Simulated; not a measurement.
```xyz
5
charge -1, multiplicity 1
O     1.7438    0.3120    0.1425
C     0.6560   -0.1976    0.3009
Na   -2.6409    0.7751   -1.1955
H     0.2815   -1.0135   -0.3485
H    -0.0403    0.1240    1.1006
```

Work out the structure from the coordinates.

Formula CH₂NaO⁻. Judged by distances it falls into 2 fragments: CH2O, Na. This geometry has Cs symmetry. Coordination: 1 C trigonal planar.

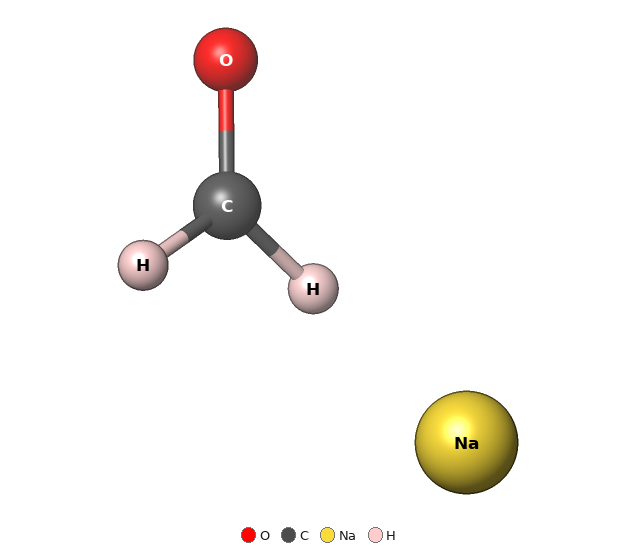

(Drawn from a calculation with the program.)

Time and hardware: the PBE-D4/def2-TZVPPD run behind this (5 atoms in its input) needed 3.3 s of wall time on 2 threads of Intel Xeon Platinum 8259CL. The host was shared, so the time is rough. The program was a development build.
